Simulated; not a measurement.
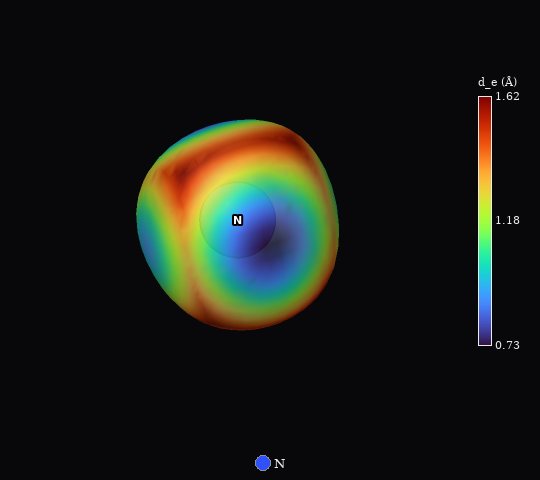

Hirshfeld surface computed for one N atom in Be₂CN (P-6m2, No. 187), coloured by d_e.

The surface is where the fragment's share of the procrystal density (the sum of the densities of spherically averaged neutral Hartree-Fock atoms) equals one half. d_i and d_e are the distances from the surface to the nearest nucleus inside and outside.

The cell is taken from the input geometry of an electronic-structure calculation (not necessarily at equilibrium); the starting structure was generated, so it need not be a known form of this composition.

```
CELL_PARAMETERS angstrom
3.04234 0.00000 0.00000
-1.52117 2.63474 0.00000
0.00000 0.00000 3.91147
ATOMIC_POSITIONS crystal
Be 0.00000 0.00000 0.50000
Be 0.33333 0.66667 0.00000
C 0.00000 0.00000 0.00000
N 0.33333 0.66667 0.50000
```

Question: What is the shortest distance from the fragment to an atom outside it?

Answer: N–Be, 1.76 Å.

Question: How is the surface shared among contacts (nearest atom inside ··· nearest atom outside)?

Answer: N···Be 100 %. The surface faces 5 neighbours with more than 2 % of its area each: 5 Be.

Question: Give the size and shape of the surface.

Answer: It encloses about 5.5 Å³, has an area of about 15 Å² and a globularity of 1.00 (1 for a sphere).

Run time: the PBE single point behind this (4 atoms in its input) took 38 s (wall time) on one thread of Intel Xeon 6975P-C (Granite Rapids), with a peak memory of 0.47 GiB. Launch command: `dft run input.yaml --threads 1 --pin off --max-ram 2048MiB --backend cpu --events-out ev --progress --plain --runs-dir out`. The host was shared with other jobs. The program was a development build.
